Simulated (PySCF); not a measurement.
Consider C$_{7}$H$_{13}$NSi.

Input

```
{"job": {"kind": "nmr", "xc": "PBE0", "basis": "pcSseg-1"}, "charge": 0, "multiplicity": 1}
C     -0.402356     2.649955     0.127457
C     -0.646731     1.477497     0.690279
C     -0.077142     0.159150     0.295179
N     -0.944130    -0.855469     0.851633
C     -2.021222    -1.433668     0.093144
C     -0.846483    -2.240711     0.495164
C      0.330326     0.070343    -1.200819
C      1.857502     0.240502    -1.078684
Si     1.790879     0.004664     0.815410
H      0.253583     2.767060    -0.718736
H     -0.855598     3.553801     0.497817
H     -1.303219     1.418834     1.548736
H     -2.134581    -1.172734    -0.953993
H     -2.956540    -1.546481     0.625770
H     -0.147774    -2.560256    -0.271623
H     -0.934988    -2.932060     1.323505
H      0.087185    -0.905639    -1.619480
H     -0.154501     0.826319    -1.818502
H      2.182058     1.232623    -1.386053
H      2.423047    -0.478922    -1.667851
H      2.170645    -1.324976     1.289746
H      2.319628     1.069556     1.660267
```

Run with:

```sh
OMP_NUM_THREADS=1 python probes_run.py task.json out
```

Geometry: GFN2-xTB.

The calculation used PBE0/pcSseg-1, SCF density, gas phase, non-relativistic in PySCF 2.14.0.

### What will maps of the electron density and electron localisation function show?

C–C (1.32 Å): ρ is about 2.3 e/Å³ halfway; the ELF peaks at about 0.90 between the atoms: a multiple bond.
C–H (1.08 Å): ρ at the midpoint is about 2 e/Å³; the ELF climbs to about 1 towards the hydrogen, as it does in any bond to H: an ordinary covalent bond to hydrogen.
C–C (1.49 Å): the density is about 1.8 e/Å³ at the midpoint; the ELF peaks at about 0.95 between the atoms, as expected for a shared electron pair.

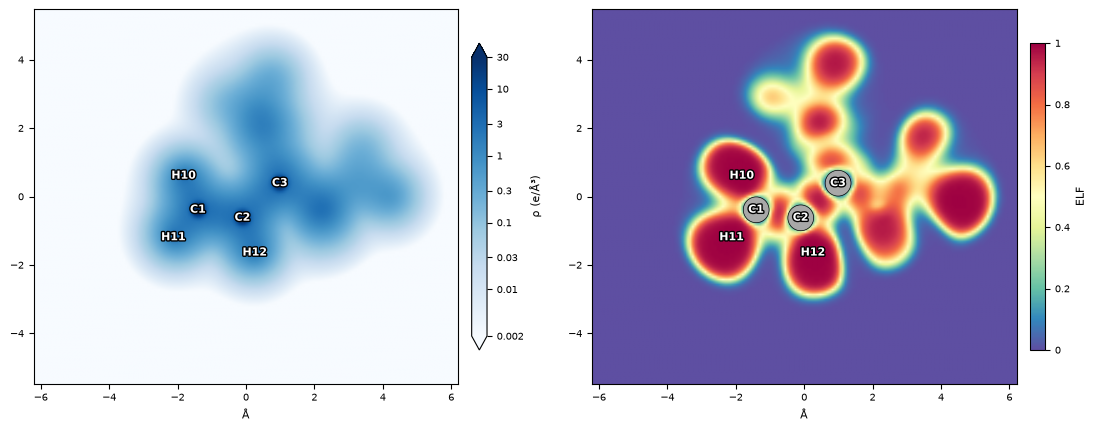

Computed electron density and electron localisation function on the plane of atoms H10, C1 and H11, in this order. Grey discs cover the atomic cores in the ELF map. 

Cost: the PBE0/pcSseg-1 NMR shielding run behind this (22 atoms in its input) needed 1.7 min of wall time on one thread of Arm Neoverse N1, with a peak memory of 1.1 GiB. The host was shared with other jobs, which can slow a run.
